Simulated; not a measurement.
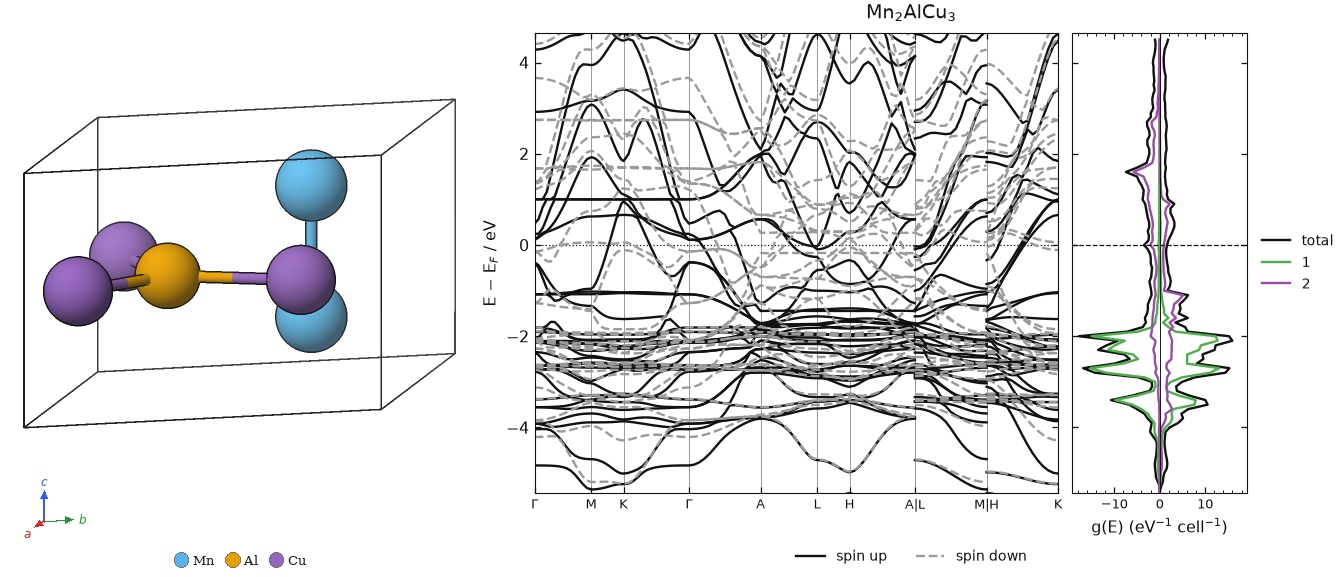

Band structure and density of states, beside the structure. Energies are counted from the Fermi level. The partial curves are projected on Löwdin-orthogonalised atomic shells. Spin-down states are drawn negative.

Calculation on Mn₂AlCu₃, space group P-6m2 (No. 187), 6 atoms in the cell; a = 6.04 Å, b = 6.04 Å, c = 4.12 Å, α = 90.00°, β = 90.00°, γ = 120.00°.

Method: DFT PBE, scalar-relativistic, plane waves, PAW, spin-polarised, 6×6×10 k mesh, 420 eV cutoff, Gaussian smearing of 0.1 eV.

> The numbered curves are projections. Which is which? The candidates: Cu 3d, Mn 3d.

1 is Cu 3d; 2 is Mn 3d.

> Is there a gap at the Fermi level?

A metal: bands cross the Fermi level along this path.

The structure is an invented one, so it need not be a known or stable phase. A lower state was found for this cell.

Timing: the run behind this (6 atoms in its input, 3 SCF iterations) took 92 s of wall time on 4 threads of Arm Neoverse V2, with a peak memory of 1.1 GiB. The host was shared, and the program was a development build.
